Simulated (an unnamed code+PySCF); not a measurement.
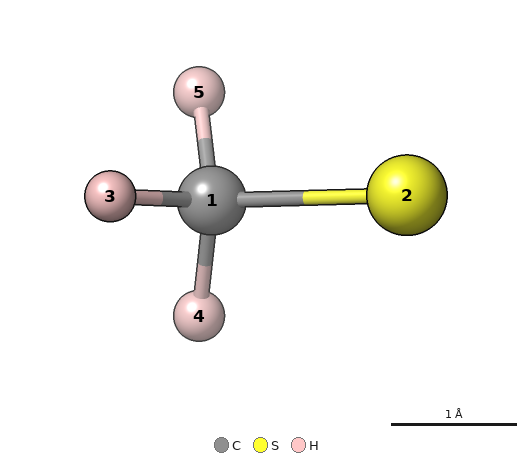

Figure made from data computed with the unnamed code+PySCF.

Orthographic view. Atoms fade into the background with distance from the viewer. Charge 0, doublet. Geometry: a fixed input geometry, not necessarily a minimum.

Give the geometry as a Z-matrix, atoms in numerical order, with these reference atoms: 2 to 1; 3 to 1, 2; 4 to 1, 3, 2; 5 to 1, 4, 3.

```
C  
S    1   1.819
H    1   1.095   2   107.0
H    1   1.090   3   108.0   2   120.3
H    1   1.090   4   110.4   3  -117.8
```
